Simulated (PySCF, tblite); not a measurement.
# C2H8AlN: dynamics, then NMR shifts and electronic excitations on frames

How do NMR shifts and electronic excitations of C2H8AlN (`C[NH][AlH][CH3]`) change as the atoms move?

Computed with tblite 0.8.0 and PySCF 2.14.0, with density-fitted response routines of our own, on a single molecule in the gas phase. Atoms are numbered from 0 throughout.

**1. Starting geometry**

12 atoms, charge 0, multiplicity 1; geometry from: GFN2-xTB.

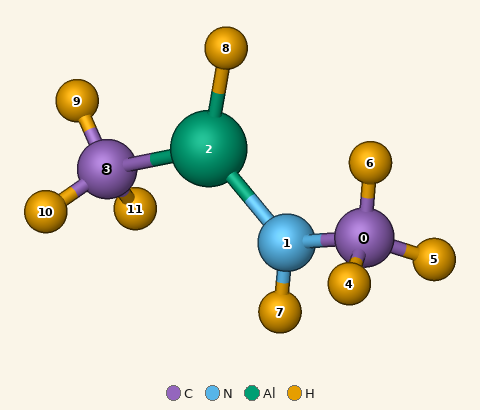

The starting geometry (carbon purple, nitrogen blue, aluminium teal, hydrogen amber), atoms numbered; sticks join atoms by distance.

**2. Thermal motion with GFN2-xTB**

Job settings and geometry (Å):

```
{"job": {"kind": "md", "xc": "GFN2-xTB", "basis": "xTB", "temperature": 300, "steps": 2000, "every": 50, "frames": 5}, "charge": 0, "multiplicity": 1}
C      2.269566    -0.065064     0.262602
N      0.851407    -0.069879     0.607952
Al    -0.572853     0.094514    -0.460021
C     -2.448350     0.040717     0.192470
H      2.798064     0.768478     0.737186
H      2.759399    -0.997717     0.561768
H      2.360703     0.041073    -0.818710
H      0.740230    -0.176994     1.612816
H     -0.243215     0.280183    -1.955124
H     -3.171534    -0.040131    -0.625446
H     -2.719073     0.935051     0.763788
H     -2.623145    -0.810917     0.859410
```

Method: GFN2-xTB Langevin dynamics, gas phase.

Run with:

```console
OMP_NUM_THREADS=1 python probes_run.py task.json out
```

This one command runs all jobs of the session in turn.

Log:

```text
t/fs     T/K      E/eV
    0.0   261.5   -335.98338
   25.0   141.0   -335.78857
   50.0   273.1   -335.78087
   75.0   235.2   -335.65128
  100.0   252.6   -335.73072
  125.0   239.8   -335.66885
  150.0   276.9   -335.71692
  175.0   243.2   -335.52105
  200.0   259.1   -335.58028
  225.0   310.8   -335.47719
  250.0   384.9   -335.49679
  275.0   366.3   -335.63359
  300.0   471.1   -335.60753
  325.0   271.8   -335.34947
  350.0   443.6   -335.51156
  375.0   328.9   -335.53011
  400.0   410.2   -335.58940
  425.0   359.9   -335.62626
  450.0   366.6   -335.47520
  475.0   347.5   -335.51876
  500.0   458.4   -335.69043
  525.0   454.4   -335.70663
  550.0   306.8   -335.63405
  575.0   316.9   -335.72301
  600.0   224.4   -335.62651
  625.0   200.5   -335.69665
  650.0   178.8   -335.62428
  675.0   202.9   -335.69091
  700.0   183.4   -335.62598
  725.0   197.3   -335.68653
  750.0   214.8   -335.73891
  775.0   158.0   -335.78558
  800.0   209.0   -335.77159
  825.0   251.9   -335.76708
  850.0   232.3   -335.70001
  875.0   262.5   -335.81709
  900.0   271.3   -335.77518
  925.0   263.2   -335.62847
  950.0   298.5   -335.58762
  975.0   268.8   -335.53106
 1000.0   312.3   -335.44498
```

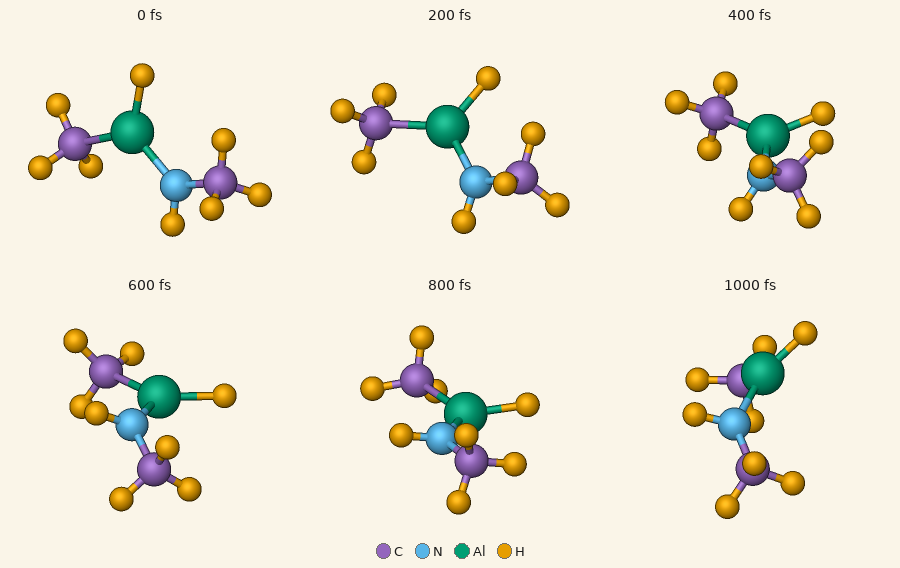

Frames of the run.

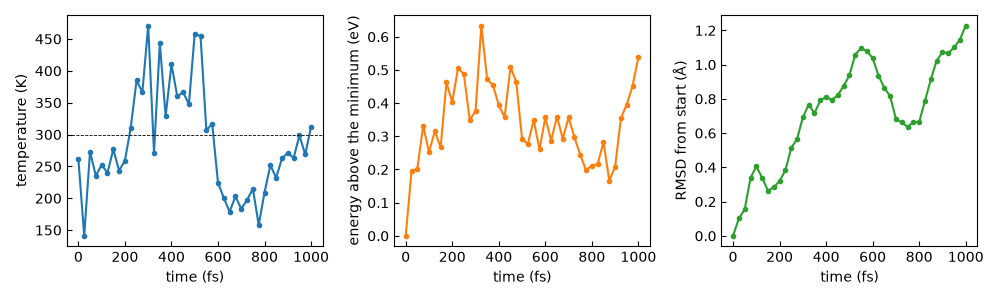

Temperature, potential energy and distance from the start.

Positions (Å) and forces (eV/Å) at 1000 fs:

```xyz
12

C     1.026    0.588    2.041    0.658   -0.054    1.633
N    -0.042    0.184    1.165    0.087   -0.485   -0.512
Al   -0.496   -1.222    0.114   -0.278    0.921    1.781
C    -2.034   -2.280    0.684   -1.166    1.847    0.307
H     1.739    1.351    1.705    0.058   -0.388   -0.775
H     0.716    1.053    3.004   -0.682   -0.299   -0.323
H     1.560   -0.327    2.381   -0.012    0.531   -0.552
H    -0.684    0.941    0.982   -0.145    0.587    0.058
H     0.230   -1.835   -0.970    0.979   -0.388   -1.323
H    -3.000   -1.692    0.794    0.682   -0.610   -0.690
H    -1.937   -2.608    1.700    0.341   -0.903    0.358
H    -2.103   -3.039   -0.070   -0.522   -0.759    0.038
```

**3. Nuclear shieldings: 250 fs, PBE0/pcSseg-1**

Job settings and geometry (Å):

```
{"job": {"kind": "nmr", "xc": "PBE0", "basis": "pcSseg-1", "pop": false}, "charge": 0, "multiplicity": 1}
C      1.940100     0.619900     0.583700
N      0.471000     0.369000     0.953400
Al    -0.983600    -0.162000     0.008600
C     -2.916300     0.306400     0.152500
H      2.183900     1.637200     0.849200
H      2.580900    -0.090500     1.110100
H      2.114300     0.445600    -0.474600
H      0.531400     0.204400     1.952100
H     -0.473400    -0.935500    -1.277500
H     -3.757900    -0.281100    -0.103200
H     -2.810200     1.123700    -0.479000
H     -3.094200     0.697600     1.118300
```

Method: GIAO PBE0/pcSseg-1 NMR shielding, non-relativistic, gas phase.

Log:

```text
coarse grid: 9824 points
cycle   1  E = -377.8035309547  dE =  3.743e-03  |g| = 5.400e-01  |ddm| = 2.896e+00
cycle   2  E = -377.7375294837  dE =  6.600e-02  |g| = 7.560e-01  |ddm| = 1.012e+00
cycle   3  E = -377.8737210409  dE = -1.362e-01  |g| = 1.064e-01  |ddm| = 6.519e-01
cycle   4  E = -377.8761243327  dE = -2.403e-03  |g| = 3.108e-02  |ddm| = 9.778e-02
cycle   5  E = -377.8763613338  dE = -2.370e-04  |g| = 4.433e-03  |ddm| = 2.778e-02
cycle   6  E = -377.8763669414  dE = -5.608e-06  |g| = 6.465e-04  |ddm| = 5.415e-03
final grid: 88280 points
cycle   7  E = -377.8969289115  dE = -1.953e-05  |g| = 7.592e-03  |ddm| = 1.625e-02
cycle   8  E = -377.8969205144  dE =  8.397e-06  |g| = 9.626e-03  |ddm| = 1.276e-02
cycle   9  E = -377.8969429102  dE = -2.240e-05  |g| = 1.097e-03  |ddm| = 7.542e-03
cycle  10  E = -377.8969431574  dE = -2.471e-07  |g| = 2.108e-04  |ddm| = 8.319e-04
cycle  11  E = -377.8969431672  dE = -9.800e-09  |g| = 3.889e-05  |ddm| = 1.976e-04
cycle  12  E = -377.8969431675  dE = -3.221e-10  |g| = 1.387e-05  |ddm| = 4.452e-05
converged SCF energy = -377.8969431675

GIAO shielding tensors (ppm)
atom      isotropic    diamagn.    paramagn.     s11        s22        s33       span
  0 C      148.341     242.216     -93.876    122.462    136.125    186.435     63.972
  1 N      209.875     320.147    -110.271    166.609    218.703    244.314     77.705
  2 Al     344.064     797.795    -453.731    272.579    358.170    401.444    128.866
  3 C      198.861     254.060     -55.199    187.322    203.221    206.041     18.719
  4 H       28.681      28.239       0.443     23.317     27.098     35.629     12.312
  5 H       28.742      28.383       0.360     23.938     26.667     35.622     11.683
  6 H       28.744      29.601      -0.857     25.315     27.362     33.555      8.240
  7 H       30.461      32.880      -2.419     22.113     29.737     39.532     17.419
  8 H       26.552      30.721      -4.169     23.191     25.413     31.051      7.860
  9 H       32.112      30.566       1.546     28.037     28.372     39.928     11.891
 10 H       34.369      32.850       1.519     29.659     32.198     41.250     11.590
 11 H       33.039      31.720       1.319     28.149     30.616     40.352     12.202
```

It took 17 s on 1 thread of Intel Xeon at 2.50GHz, shared host; peak memory 0.51 GiB.

Shifts follow as δ = σ(reference) − σ, with reference shieldings (ppm) from runs at the same level and on the same kind of geometry: 1H TMS 31.72, 13C TMS 186.9, 15N NH3 267.7, 27Al AlH4- 490.0. The references are single molecules in the gas phase, so shifts against H2O, NH3, PH3, H3PO4 or CFCl3 are not on the usual liquid scales and can be off by tens of ppm. Shifts against hydride references such as AlH4− lie on their own scale. Each atom is listed at this fixed geometry, with no averaging over motion; a spectrum would average atoms that exchange fast.

```csv
atoms,environment,σ (ppm),δ (ppm)
C0,methyl carbon bonded to N,148.3,38.6
C3,methyl carbon bonded to Al,198.9,-11.9
H8,"hydrogen on an aluminium bonded to C, N",26.55,5.17
H4,hydrogen on a methyl carbon bonded to N,28.68,3.04
H5,hydrogen on a methyl carbon bonded to N,28.74,2.97
H6,hydrogen on a methyl carbon bonded to N,28.74,2.97
H7,"hydrogen on a nitrogen bonded to C, Al",30.46,1.26
H9,hydrogen on a methyl carbon bonded to Al,32.11,-0.40
H11,hydrogen on a methyl carbon bonded to Al,33.04,-1.32
H10,hydrogen on a methyl carbon bonded to Al,34.37,-2.65
N1,"nitrogen bonded to C, Al, H",209.9,57.9
Al2,"aluminium bonded to C, N, H",344.1,145.9
```

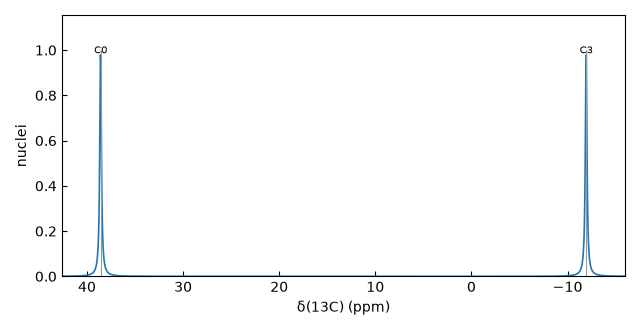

13C lines at the computed shifts, without couplings. Lines are broadened to a width of 0.20 ppm (Lorentzian).

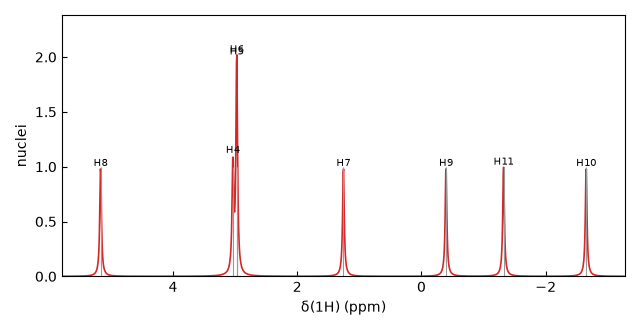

1H lines at the computed shifts, without couplings. Lines are broadened to a width of 0.03 ppm (Lorentzian).

**4. Excited states and response: 250 fs, PBE0/def2-SVPD**

The job, as its differences from that of step 3:

```diff
@@ -1,2 +1,2 @@
-{"job": {"kind": "nmr", "xc": "PBE0", "basis": "pcSseg-1", "pop": false}, "charge": 0, "multiplicity": 1}
+{"job": {"kind": "uv", "xc": "PBE0", "basis": "def2-SVPD", "nstates": 5, "ntriplets": 0}, "charge": 0, "multiplicity": 1}
 C      1.940100     0.619900     0.583700
```

With the program's defaults for keys left out, this is: TDDFT PBE0/def2-SVPD, vertical, gas phase, core orbitals frozen in the response.

Log:

```text
coarse grid: 9824 points
cycle   1  E = -377.6381079027  dE = -2.823e-02  |g| = 5.186e-01  |ddm| = 4.107e+00
cycle   2  E = -377.5740352695  dE =  6.407e-02  |g| = 7.305e-01  |ddm| = 1.382e+00
cycle   3  E = -377.7054213791  dE = -1.314e-01  |g| = 1.022e-01  |ddm| = 7.634e-01
cycle   4  E = -377.7077311259  dE = -2.310e-03  |g| = 3.031e-02  |ddm| = 1.254e-01
cycle   5  E = -377.7079677586  dE = -2.366e-04  |g| = 4.196e-03  |ddm| = 3.863e-02
cycle   6  E = -377.7079731752  dE = -5.417e-06  |g| = 7.335e-04  |ddm| = 8.074e-03
final grid: 88280 points
cycle   7  E = -377.7568865192  dE = -1.955e-05  |g| = 7.451e-03  |ddm| = 4.961e-02
cycle   8  E = -377.7568779032  dE =  8.616e-06  |g| = 9.482e-03  |ddm| = 1.804e-02
cycle   9  E = -377.7569004760  dE = -2.257e-05  |g| = 1.098e-03  |ddm| = 1.002e-02
cycle  10  E = -377.7569007423  dE = -2.663e-07  |g| = 1.729e-04  |ddm| = 1.134e-03
cycle  11  E = -377.7569007495  dE = -7.227e-09  |g| = 3.356e-05  |ddm| = 2.635e-04
cycle  12  E = -377.7569007498  dE = -2.940e-10  |g| = 1.305e-05  |ddm| = 6.296e-05
converged SCF energy = -377.7569007498

Static polarisability (au): isotropic 63.801, principal 53.152 57.958 80.293

Singlet excitations
state   eV       nm        f      main configurations
  1   4.8371    256.3   0.03268   H->L 0.97
  2   5.3724    230.8   0.03805   H->L+1 0.92
  3   5.8368    212.4   0.03686   H-1->L 0.89
  4   6.3358    195.7   0.05525   H->L+2 0.90
  5   6.6012    187.8   0.02014   H-1->L+1 0.89
```

It took 24 s on 1 thread of Intel Xeon at 2.50GHz, shared host; peak memory 0.62 GiB.

The orbitals next to the gap, with their largest atomic shares:

```csv
orbital,eV,atoms
HOMO−3,-10.33,"C0 30 %, H6 16 %, N1 15 %"
HOMO−2,-8.98,"Al2 24 %, N1 19 %, C3 18 %"
HOMO−1,-7.70,"C3 30 %, Al2 25 %, H8 22 %"
HOMO,-6.53,"N1 60 %, Al2 12 %, C0 10 %"
LUMO,-0.48,"Al2 60 %, C3 11 %, N1 10 %"
LUMO+1,0.04,"Al2 53 %, C3 10 %, N1 7 %"
LUMO+2,1.00,"C0 25 %, Al2 12 %, H5 11 %"
```

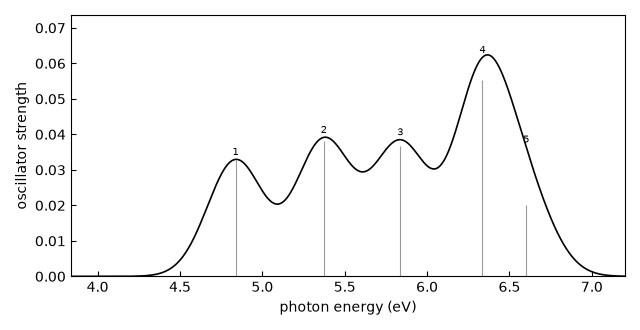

Absorption spectrum from the 5 singlet states computed; above the last one it falls off for lack of states. Lines are broadened to a width of 0.40 eV (Gaussian).

Further results of this job:

```
           property  computed
  dipole moment (D)      1.40
polarisability (Å³)      9.45
 HOMO–LUMO gap (eV)      6.06
      −ε(HOMO) (eV)      6.53
```

**5. Shielding tensors: 425 fs, PBE0/pcSseg-1**

Job settings and geometry (Å):

```
{"job": {"kind": "nmr", "xc": "PBE0", "basis": "pcSseg-1", "pop": false}, "charge": 0, "multiplicity": 1}
C      1.475900     1.095400     1.064900
N      0.116200     0.543800     1.159800
Al    -0.873400    -0.877600     0.580300
C     -2.852400    -1.037900     0.473800
H      1.550100     2.119000     0.625300
H      1.930300     1.062300     2.049700
H      2.054800     0.357700     0.424200
H     -0.417900     1.370000     1.433200
H     -0.079400    -2.135600     0.060300
H     -3.623500    -1.241300     1.229700
H     -2.815000    -1.994900    -0.112200
H     -3.378000    -0.372700    -0.209600
```

Level: GIAO PBE0/pcSseg-1 NMR shielding, non-relativistic, gas phase.

Log:

```text
coarse grid: 9824 points
cycle   1  E = -377.8202710957  dE = -5.591e-02  |g| = 5.133e-01  |ddm| = 2.866e+00
cycle   2  E = -377.7450953338  dE =  7.518e-02  |g| = 7.604e-01  |ddm| = 9.307e-01
cycle   3  E = -377.8834675006  dE = -1.384e-01  |g| = 1.077e-01  |ddm| = 5.966e-01
cycle   4  E = -377.8860282768  dE = -2.561e-03  |g| = 3.089e-02  |ddm| = 9.420e-02
cycle   5  E = -377.8862623034  dE = -2.340e-04  |g| = 4.579e-03  |ddm| = 2.634e-02
cycle   6  E = -377.8862678799  dE = -5.576e-06  |g| = 7.157e-04  |ddm| = 5.333e-03
final grid: 88280 points
cycle   7  E = -377.9065393578  dE = -1.182e-05  |g| = 6.820e-03  |ddm| = 1.421e-02
cycle   8  E = -377.9065300368  dE =  9.321e-06  |g| = 9.300e-03  |ddm| = 1.143e-02
cycle   9  E = -377.9065507866  dE = -2.075e-05  |g| = 1.059e-03  |ddm| = 6.730e-03
cycle  10  E = -377.9065510286  dE = -2.420e-07  |g| = 1.839e-04  |ddm| = 7.679e-04
cycle  11  E = -377.9065510358  dE = -7.204e-09  |g| = 3.942e-05  |ddm| = 1.610e-04
cycle  12  E = -377.9065510361  dE = -3.233e-10  |g| = 1.446e-05  |ddm| = 4.103e-05
converged SCF energy = -377.9065510361

GIAO shielding tensors (ppm)
atom      isotropic    diamagn.    paramagn.     s11        s22        s33       span
  0 C      146.477     243.014     -96.537    119.159    141.050    179.222     60.063
  1 N      193.432     321.200    -127.768    136.128    214.167    230.001     93.873
  2 Al     364.709     797.002    -432.292    337.611    362.733    393.784     56.174
  3 C      196.194     249.574     -53.379    189.002    197.291    202.290     13.288
  4 H       28.160      28.144       0.017     23.693     26.272     34.516     10.823
  5 H       28.319      27.504       0.814     22.860     26.844     35.252     12.391
  6 H       27.310      28.644      -1.334     23.154     26.229     32.548      9.394
  7 H       29.475      32.499      -3.024     21.336     30.764     36.324     14.988
  8 H       26.847      30.375      -3.528     23.463     25.331     31.746      8.283
  9 H       31.286      27.801       3.485     27.153     27.498     39.208     12.055
 10 H       31.711      28.970       2.741     27.477     29.105     38.552     11.075
 11 H       32.050      30.850       1.200     27.638     28.924     39.588     11.951
```

Run time: 17 s. Hardware: 1 thread of Intel Xeon at 2.50GHz, shared host; peak memory 0.53 GiB.

This run: δ C0 40.4, C3 -9.3, N1 74.3, Al2 125.3, H8 4.87, H6 4.41 ppm.

**6. TDDFT and polarisability: 425 fs, PBE0/def2-SVPD**

The job, as its differences from that of step 5:

```diff
@@ -1,2 +1,2 @@
-{"job": {"kind": "nmr", "xc": "PBE0", "basis": "pcSseg-1", "pop": false}, "charge": 0, "multiplicity": 1}
+{"job": {"kind": "uv", "xc": "PBE0", "basis": "def2-SVPD", "nstates": 5, "ntriplets": 0}, "charge": 0, "multiplicity": 1}
 C      1.475900     1.095400     1.064900
```

With the program's defaults for keys left out, this is: TDDFT PBE0/def2-SVPD, vertical, gas phase, core orbitals frozen in the response.

Log:

```text
coarse grid: 9824 points
cycle   1  E = -377.6564283024  dE = -8.804e-02  |g| = 4.929e-01  |ddm| = 4.147e+00
cycle   2  E = -377.5864716417  dE =  6.996e-02  |g| = 7.278e-01  |ddm| = 1.300e+00
cycle   3  E = -377.7169470409  dE = -1.305e-01  |g| = 9.940e-02  |ddm| = 7.361e-01
cycle   4  E = -377.7191846779  dE = -2.238e-03  |g| = 3.040e-02  |ddm| = 1.205e-01
cycle   5  E = -377.7194219060  dE = -2.372e-04  |g| = 4.318e-03  |ddm| = 3.644e-02
cycle   6  E = -377.7194273583  dE = -5.452e-06  |g| = 8.569e-04  |ddm| = 8.223e-03
final grid: 88280 points
cycle   7  E = -377.7679780685  dE = -1.310e-05  |g| = 6.683e-03  |ddm| = 4.645e-02
cycle   8  E = -377.7679684183  dE =  9.650e-06  |g| = 9.191e-03  |ddm| = 1.564e-02
cycle   9  E = -377.7679893802  dE = -2.096e-05  |g| = 1.044e-03  |ddm| = 9.042e-03
cycle  10  E = -377.7679896310  dE = -2.509e-07  |g| = 1.513e-04  |ddm| = 1.066e-03
cycle  11  E = -377.7679896363  dE = -5.311e-09  |g| = 3.498e-05  |ddm| = 2.189e-04
cycle  12  E = -377.7679896366  dE = -2.947e-10  |g| = 1.444e-05  |ddm| = 6.229e-05
converged SCF energy = -377.7679896366

Static polarisability (au): isotropic 65.432, principal 53.628 59.667 83.002

Singlet excitations
state   eV       nm        f      main configurations
  1   5.3463    231.9   0.12347   H->L 0.97
  2   5.5927    221.7   0.03443   H->L+1 0.93
  3   6.1345    202.1   0.00497   H-1->L 0.98
  4   6.3023    196.7   0.00941   H->L+2 0.91
  5   6.9072    179.5   0.00081   H->L+3 0.68, H-2->L 0.15, H->L+4 0.11
```

Run time: 22 s. Hardware: 1 thread of Intel Xeon at 2.50GHz, shared host; peak memory 0.62 GiB.

Key values: HOMO -6.69 eV, LUMO -0.45 eV; lowest singlet 5.35 eV.

**7. Shielding tensors: 625 fs, PBE0/pcSseg-1**

Job settings and geometry (Å):

```
{"job": {"kind": "nmr", "xc": "PBE0", "basis": "pcSseg-1", "pop": false}, "charge": 0, "multiplicity": 1}
C      1.146200     0.710300     1.874000
N      0.017300     0.284400     1.060700
Al    -0.627200    -1.285000     0.604900
C     -2.598100    -1.585300     0.368600
H      1.868800     1.253100     1.272500
H      0.732100     1.284900     2.719500
H      1.656700    -0.180900     2.216800
H     -0.360700     1.057400     0.617300
H      0.505100    -2.293500     0.505300
H     -2.775400    -1.001500    -0.553500
H     -2.940300    -0.950100     1.197200
H     -3.192900    -2.502800     0.330500
```

With the program's defaults for keys left out, this is: GIAO PBE0/pcSseg-1 NMR shielding, non-relativistic, gas phase.

Log:

```text
coarse grid: 9824 points
cycle   1  E = -377.8101404178  dE =  8.503e-02  |g| = 5.477e-01  |ddm| = 2.898e+00
cycle   2  E = -377.7401122486  dE =  7.003e-02  |g| = 7.738e-01  |ddm| = 1.033e+00
cycle   3  E = -377.8811795417  dE = -1.411e-01  |g| = 8.936e-02  |ddm| = 6.618e-01
cycle   4  E = -377.8828238951  dE = -1.644e-03  |g| = 3.150e-02  |ddm| = 8.925e-02
cycle   5  E = -377.8830667039  dE = -2.428e-04  |g| = 4.833e-03  |ddm| = 2.760e-02
cycle   6  E = -377.8830731513  dE = -6.447e-06  |g| = 8.838e-04  |ddm| = 5.884e-03
final grid: 88280 points
cycle   7  E = -377.9039494950  dE = -1.513e-05  |g| = 6.696e-03  |ddm| = 1.483e-02
cycle   8  E = -377.9039427508  dE =  6.744e-06  |g| = 8.564e-03  |ddm| = 1.155e-02
cycle   9  E = -377.9039605186  dE = -1.777e-05  |g| = 7.505e-04  |ddm| = 6.634e-03
cycle  10  E = -377.9039606313  dE = -1.128e-07  |g| = 1.616e-04  |ddm| = 5.798e-04
cycle  11  E = -377.9039606368  dE = -5.430e-09  |g| = 4.115e-05  |ddm| = 1.590e-04
cycle  12  E = -377.9039606371  dE = -3.748e-10  |g| = 1.373e-05  |ddm| = 4.546e-05
converged SCF energy = -377.9039606371

GIAO shielding tensors (ppm)
atom      isotropic    diamagn.    paramagn.     s11        s22        s33       span
  0 C      153.987     242.130     -88.142    128.229    150.039    183.694     55.465
  1 N      220.444     325.928    -105.483    164.134    234.177    263.021     98.887
  2 Al     336.004     799.337    -463.333    276.333    353.051    378.626    102.293
  3 C      197.396     257.767     -60.371    194.947    197.334    199.908      4.962
  4 H       28.765      28.805      -0.041     23.568     26.818     35.907     12.339
  5 H       28.084      26.875       1.208     21.924     26.905     35.422     13.499
  6 H       28.754      28.930      -0.176     25.121     27.629     33.512      8.390
  7 H       32.250      37.987      -5.737     24.175     31.647     40.929     16.753
  8 H       27.037      30.808      -3.771     23.622     25.335     32.154      8.532
  9 H       32.095      32.838      -0.743     27.560     30.172     38.553     10.993
 10 H       32.025      31.529       0.496     26.847     30.737     38.493     11.646
 11 H       31.257      29.418       1.839     27.198     27.363     39.211     12.014
```

It took 17 s on 1 thread of Intel Xeon at 2.50GHz, shared host; peak memory 0.54 GiB.

Key values: δ C0 32.9, C3 -10.5, N1 47.3, Al2 154.0, H8 4.68, H5 3.63 ppm.

**8. Excited states and response: 625 fs, PBE0/def2-SVPD**

The job, as its differences from that of step 7:

```diff
@@ -1,2 +1,2 @@
-{"job": {"kind": "nmr", "xc": "PBE0", "basis": "pcSseg-1", "pop": false}, "charge": 0, "multiplicity": 1}
+{"job": {"kind": "uv", "xc": "PBE0", "basis": "def2-SVPD", "nstates": 5, "ntriplets": 0}, "charge": 0, "multiplicity": 1}
 C      1.146200     0.710300     1.874000
```

Method: TDDFT PBE0/def2-SVPD, vertical, gas phase, core orbitals frozen in the response.

Log:

```text
coarse grid: 9824 points
cycle   1  E = -377.6454690800  dE =  5.273e-02  |g| = 5.274e-01  |ddm| = 4.436e+00
cycle   2  E = -377.5766316967  dE =  6.884e-02  |g| = 7.513e-01  |ddm| = 1.462e+00
cycle   3  E = -377.7138823013  dE = -1.373e-01  |g| = 8.564e-02  |ddm| = 7.918e-01
cycle   4  E = -377.7154445275  dE = -1.562e-03  |g| = 3.102e-02  |ddm| = 1.162e-01
cycle   5  E = -377.7156915670  dE = -2.470e-04  |g| = 4.503e-03  |ddm| = 3.856e-02
cycle   6  E = -377.7156975481  dE = -5.981e-06  |g| = 9.275e-04  |ddm| = 9.307e-03
final grid: 88280 points
cycle   7  E = -377.7648071156  dE = -1.540e-05  |g| = 6.611e-03  |ddm| = 5.941e-02
cycle   8  E = -377.7647999263  dE =  7.189e-06  |g| = 8.539e-03  |ddm| = 1.612e-02
cycle   9  E = -377.7648181998  dE = -1.827e-05  |g| = 7.730e-04  |ddm| = 8.917e-03
cycle  10  E = -377.7648183299  dE = -1.301e-07  |g| = 1.337e-04  |ddm| = 8.328e-04
cycle  11  E = -377.7648183340  dE = -4.104e-09  |g| = 3.809e-05  |ddm| = 2.255e-04
cycle  12  E = -377.7648183344  dE = -3.899e-10  |g| = 1.276e-05  |ddm| = 7.039e-05
converged SCF energy = -377.7648183344

Static polarisability (au): isotropic 62.224, principal 52.395 58.670 75.608

Singlet excitations
state   eV       nm        f      main configurations
  1   4.9209    252.0   0.03766   H->L 0.97
  2   5.4804    226.2   0.02900   H->L+1 0.93
  3   5.8435    212.2   0.02337   H-1->L 0.95
  4   6.4204    193.1   0.05417   H->L+2 0.90
  5   6.7314    184.2   0.03326   H-1->L+1 0.89
```

It took 23 s on 1 thread of Intel Xeon at 2.50GHz, shared host; peak memory 0.62 GiB.

This run: HOMO -6.56 eV, LUMO -0.44 eV; lowest singlet 4.92 eV.

(Part 1 of 2 ends here.)
